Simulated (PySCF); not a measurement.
# [Yb(H2O)]3+: forces at shaken geometries

Aim: move all atoms of relaxed [Yb(H2O)]3+ at random and read energies and forces. The structure is generated, not taken from experiment.

Method: PBE, Yb lcecp-1-SVP with ECP59, O def2-SVP, H def2-SVP; scalar-relativistic core potentials, no spin–orbit coupling; program: PySCF 2.14.0.

2 further runs of the same task are left out: 1 for a known fault of the program, 1 that didn't finish.

### 1 Where the work starts

4 atoms, charge 3, spin multiplicity 1.

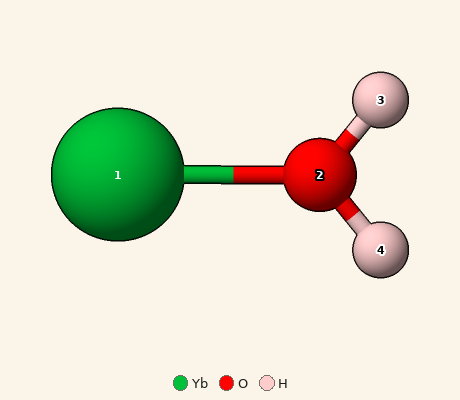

The geometry (ytterbium green, oxygen red, hydrogen pink); atoms are numbered from 1 in the order of the file.

As a file:

```xyz
4

Yb    0.0000    0.0000   -0.0526
O     0.0000    0.0000    2.0734
H     0.7915    0.0000    2.7135
H    -0.7915    0.0000    2.7135
```

Formal oxidation states: Yb +3. Each metal's 13 4f electrons lie in its core potential, so multiplicities, spins and levels count the valence alone. An earlier session relaxed this geometry at PBE, Yb lcecp-1-SVP with ECP59, O def2-SVP, H def2-SVP (singlet, point group C2v).

Its energy there is -114.317048 Eh.

### 2 Atoms moved at random, σ = 0.03 Å

Input file run.py (the lines that set the calculation):

```python
mol = gto.M(atom='''
Yb    -0.00055    -0.01220    -0.07792
O      0.00296     0.03218     2.06164
H      0.81231    -0.00469     2.77288
H     -0.81472    -0.01529     2.69129''',
    basis={'Yb': 'lcecp-1-SVP', 'O': 'def2-SVP', 'H': 'def2-SVP'},
    ecp={'Yb': 'lcecp-1-SVP'},
    charge=3, spin=0)
mf = dft.RKS(mol, xc='PBE')
mf.grids.atom_grid = (50, 194)  # f atoms: unpruned, at least (60, 302)
mf = mf.density_fit()  # fitting sets: Yb AutoAux, O def2-universal-JKFIT, H def2-universal-JKFIT
mf.conv_tol = 1e-08; mf.max_cycle = 55
mf.kernel(dm0)  # dm0: the density of the relaxed state
```

Launch:

```sh
$ OMP_NUM_THREADS=2 python run.py
```

The program printed:

```text
init E= -114.233645510672
  HOMO = -1.01129767667076  LUMO = -0.81602814452287  gap/eV = 5.31355
cycle= 1 E= -114.312139091978  delta_E= -0.0785  |g|= 0.102  |ddm|= 0.136
  HOMO = -0.946486930122621  LUMO = -0.807256863371677  gap/eV = 3.78864
cycle= 2 E= -114.298236526932  delta_E= 0.0139  |g|= 0.277  |ddm|= 0.277
  HOMO = -0.978407819507559  LUMO = -0.802291519634382  gap/eV = 4.79237
cycle= 3 E= -114.314475567405  delta_E= -0.0162  |g|= 0.00705  |ddm|= 0.199
  HOMO = -0.978557760138528  LUMO = -0.802681152149338  gap/eV = 4.78585
cycle= 4 E= -114.314484458379  delta_E= -8.89e-06  |g|= 0.00142  |ddm|= 0.00563
  HOMO = -0.978709858772113  LUMO = -0.802738077781205  gap/eV = 4.78844
cycle= 5 E= -114.314484838886  delta_E= -3.81e-07  |g|= 0.0003  |ddm|= 0.000854
  HOMO = -0.978749212404647  LUMO = -0.802715130592984  gap/eV = 4.79013
cycle= 6 E= -114.314484862629  delta_E= -2.37e-08  |g|= 2.57e-05  |ddm|= 0.000302
  HOMO = -0.97875285393129  LUMO = -0.802715571377364  gap/eV = 4.79022
cycle= 7 E= -114.314484862774  delta_E= -1.45e-10  |g|= 3.61e-06  |ddm|= 2e-05
  HOMO = -0.978754369411099  LUMO = -0.802715480219923  gap/eV = 4.79026
Extra cycle  E= -114.314484862766  delta_E= 7.96e-12  |g|= 7.35e-06  |ddm|= 7.9e-06
converged SCF energy = -114.314484862766
```

Run time: 1.1 s. Hardware: 2 threads of Arm Neoverse V2, shared host.

It gives: E = -114.314485 Eh (+0.070 eV from the relaxed state), HOMO -26.63 eV, LUMO -21.84 eV, Mulliken charge on Yb1 +2.47 e, largest force component 1.273 eV/Å. 

```
atom      Fx      Fy  Fz (eV/Å)
 Yb1   0.043   0.056      0.307
  O2   0.771  -0.307      1.230
  H3  -1.273   0.140     -1.207
  H4   0.459   0.111     -0.329
```

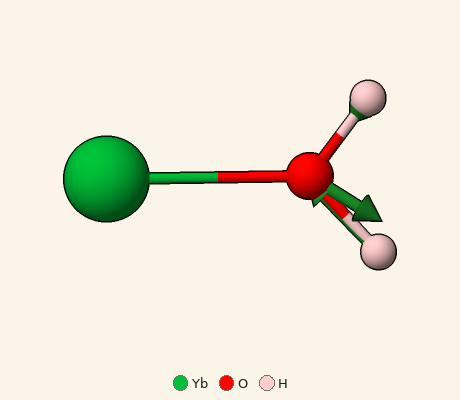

Forces as arrows, the longest for the largest force.

### 3 Atoms moved at random, σ = 0.03 Å

run.py (the lines that set the calculation), as its differences from that of step 2:

```diff
@@ -1,6 +1,6 @@
 mol = gto.M(atom='''
-Yb    -0.00055    -0.01220    -0.07792
-O      0.00296     0.03218     2.06164
-H      0.81231    -0.00469     2.77288
-H     -0.81472    -0.01529     2.69129''',
+Yb     0.00199    -0.01312    -0.04155
+O     -0.03643    -0.00411     2.05695
+H      0.79911    -0.01098     2.71567
+H     -0.76467     0.02822     2.71683''',
     basis={'Yb': 'lcecp-1-SVP', 'O': 'def2-SVP', 'H': 'def2-SVP'},
```

Launch:

```sh
$ OMP_NUM_THREADS=2 python run.py
```

The program printed:

```text
init E= -114.313816437545
  HOMO = -0.995263980843667  LUMO = -0.804909487511017  gap/eV = 5.17981
cycle= 1 E= -114.314416003906  delta_E= -0.0006  |g|= 0.0187  |ddm|= 0.0924
  HOMO = -0.992290670077772  LUMO = -0.803919666118544  gap/eV = 5.12584
cycle= 2 E= -114.314416462428  delta_E= -4.59e-07  |g|= 0.018  |ddm|= 0.0214
  HOMO = -0.995587787730852  LUMO = -0.803651657984165  gap/eV = 5.22285
cycle= 3 E= -114.31445361345  delta_E= -3.72e-05  |g|= 0.011  |ddm|= 0.0177
  HOMO = -0.994128689831651  LUMO = -0.803885654097478  gap/eV = 5.17678
cycle= 4 E= -114.314478001796  delta_E= -2.44e-05  |g|= 0.000344  |ddm|= 0.00773
  HOMO = -0.99415301860536  LUMO = -0.803905692421185  gap/eV = 5.17689
cycle= 5 E= -114.314478032109  delta_E= -3.03e-08  |g|= 6.06e-05  |ddm|= 0.000363
  HOMO = -0.994153395098614  LUMO = -0.803900038033642  gap/eV = 5.17706
cycle= 6 E= -114.314478033092  delta_E= -9.83e-10  |g|= 7.56e-06  |ddm|= 6.57e-05
  HOMO = -0.994151447857867  LUMO = -0.803901509809202  gap/eV = 5.17696
Extra cycle  E= -114.314478033081  delta_E= 1.14e-11  |g|= 1.1e-05  |ddm|= 1.74e-05
converged SCF energy = -114.314478033081
```

Wall time 1.1 s (2 threads of Arm Neoverse V2, shared host).

Result: E = -114.314478 Eh (+0.070 eV from the relaxed state), HOMO -27.05 eV, LUMO -21.88 eV, Mulliken charge on Yb1 +2.46 e, largest force component 2.341 eV/Å. 

```
atom      Fx      Fy  Fz (eV/Å)
 Yb1  -0.080  -0.011     -0.336
  O2   2.341  -0.007      0.397
  H3  -0.993  -0.013     -0.866
  H4  -1.268   0.031      0.805
```

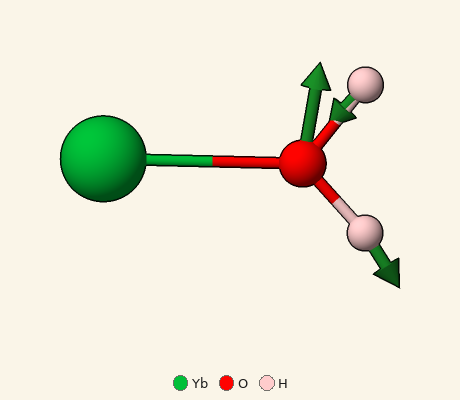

Forces as arrows, the longest for the largest force.

### 4 Atoms moved at random, σ = 0.1 Å

run.py (the lines that set the calculation), as its differences from that of step 3:

```diff
@@ -1,6 +1,6 @@
 mol = gto.M(atom='''
-Yb     0.00199    -0.01312    -0.04155
-O     -0.03643    -0.00411     2.05695
-H      0.79911    -0.01098     2.71567
-H     -0.76467     0.02822     2.71683''',
+Yb    -0.13829    -0.18666    -0.03661
+O      0.10910    -0.02067     1.98724
+H      0.82089     0.14551     2.70174
+H     -0.79170     0.06183     2.79551''',
     basis={'Yb': 'lcecp-1-SVP', 'O': 'def2-SVP', 'H': 'def2-SVP'},
```

Launch:

```sh
$ OMP_NUM_THREADS=2 python run.py
```

The program printed:

```text
init E= -114.097486919445
  HOMO = -1.07638617032465  LUMO = -0.833520594300804  gap/eV = 6.60871
cycle= 1 E= -114.282238858756  delta_E= -0.185  |g|= 0.272  |ddm|= 0.406
  HOMO = -0.915463782146126  LUMO = -0.800239515013545  gap/eV = 3.13541
cycle= 2 E= -114.173870792396  delta_E= 0.108  |g|= 0.77  |ddm|= 0.684
  HOMO = -0.994515405442893  LUMO = -0.789908393561834  gap/eV = 5.56764
cycle= 3 E= -114.297270661118  delta_E= -0.123  |g|= 0.0291  |ddm|= 0.534
  HOMO = -0.991835030557361  LUMO = -0.794643999948769  gap/eV = 5.36584
cycle= 4 E= -114.297486335686  delta_E= -0.000216  |g|= 0.0069  |ddm|= 0.0394
  HOMO = -0.99229112125666  LUMO = -0.79415844950012  gap/eV = 5.39146
cycle= 5 E= -114.297497274471  delta_E= -1.09e-05  |g|= 0.0013  |ddm|= 0.00572
  HOMO = -0.992420213044916  LUMO = -0.794178741502075  gap/eV = 5.39443
cycle= 6 E= -114.29749759536  delta_E= -3.21e-07  |g|= 0.000277  |ddm|= 0.000831
  HOMO = -0.992460048672648  LUMO = -0.794156241094382  gap/eV = 5.39612
cycle= 7 E= -114.297497614994  delta_E= -1.96e-08  |g|= 3.38e-05  |ddm|= 0.000267
  HOMO = -0.992465328119266  LUMO = -0.794160221511066  gap/eV = 5.39616
cycle= 8 E= -114.29749761526  delta_E= -2.66e-10  |g|= 3.76e-06  |ddm|= 2.89e-05
  HOMO = -0.992466201563371  LUMO = -0.794159846525159  gap/eV = 5.39619
Extra cycle  E= -114.297497615258  delta_E= 1.34e-12  |g|= 4.67e-06  |ddm|= 7.26e-06
converged SCF energy = -114.297497615258
```

Run time: 1.2 s. Hardware: 2 threads of Arm Neoverse V2, shared host.

Read off: E = -114.297498 Eh (+0.532 eV from the relaxed state), HOMO -27.01 eV, LUMO -21.61 eV, Mulliken charge on Yb1 +2.42 e, largest force component 3.674 eV/Å. 

```
atom      Fx      Fy  Fz (eV/Å)
 Yb1   0.125  -0.129     -0.832
  O2  -2.959   0.628      3.674
  H3   0.478  -0.140     -0.473
  H4   2.356  -0.358     -2.369
```

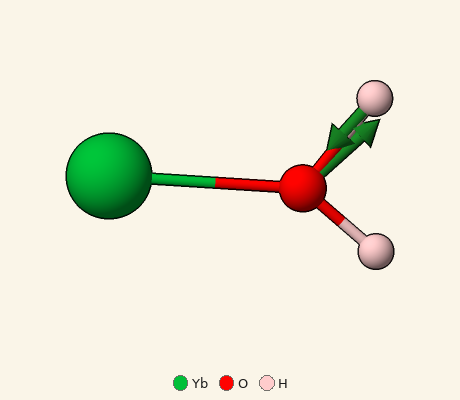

Forces as arrows, the longest for the largest force.

### 5 The displacements side by side

| σ (Å) | energy rise (eV) | harmonic estimate −½ F·u (eV) | largest force component (eV/Å) |
| --- | --- | --- | --- |
| 0.03 | 0.070 | 0.067 | 1.27 |
| 0.03 | 0.070 | 0.068 | 2.34 |
| 0.1 | 0.532 | 0.438 | 3.67 |

Every displacement raises the energy. For a harmonic well the rise equals −½ F·u; the two differ by at most 18 % here (a move with σ = 0.1 Å), from anharmonicity, the grid and the small forces left at the relaxed point. These are double-zeta-type bases without diffuse functions. Spin–orbit coupling is left out.
